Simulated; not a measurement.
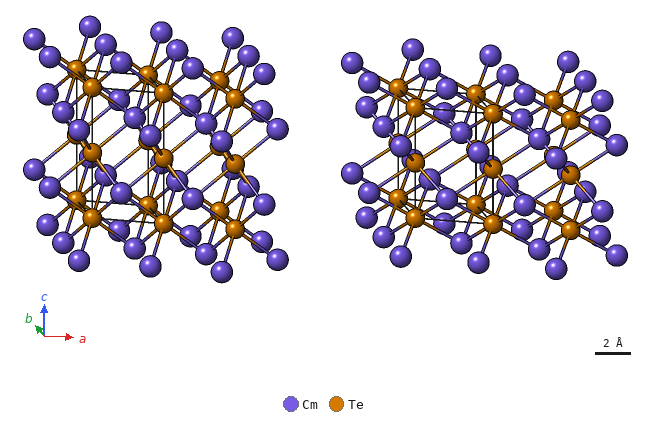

Two geometries of solid CmTe (built on the antiNiAs type) (coarse preliminary run), drawn at one scale. One is the start of a relaxation, the other its converged end. Style: ball-and-stick. Shown: the cell of the calculation, repeated 2 × 1 × 1 with one cell outlined, slightly off an axis.

Computed with DFT PBE, scalar-relativistic, plane waves, PAW. (plane-wave cutoff 420 eV; k-point mesh 4 × 4 × 4; occupations gaussian; smearing width 0.05 eV; collinear spin; cell relaxed at fixed volume; force threshold 0.04 eV/Å; at most 40 steps)

Which geometry has the lower energy?

Answer. The left one is the relaxed one. No atom moves by more than 0.005 Å relative to the cell. The drawn cell changes at constant volume: a = b 4.801 → 4.414 Å (−8.1 %), c 6.691 → 7.915 Å (+18.3 %). Some distances before and after: Te–Te 3.346 → 3.958 Å, Cm–Te 3.237 → 3.226 Å. Bond angles that change, for instance: Te–Cm–Te 62.2° → 75.7°, Te–Cm–Te 95.7° → 86.3°, Cm–Te–Cm 95.7° → 86.3°. The space group stays P6_3/mmc (No. 194). After 5 accepted moves (7 points after the start) the energy has fallen by 1.004 eV per cell of the calculation. All forces vanish by symmetry, so only the cell relaxes. Pressure: −2.15 GPa at the start and −2.99 GPa at the end. At 2 points the geometry stayed and the basis and grid were re-selected for the new cell (energy shift of 32.4 meV per cell of the calculation at most each time). The run may lie on a higher electronic state than the lowest, so the end point isn't shown to be the ground-state structure. The run took of the order of 2.2 core-minutes on a shared host.
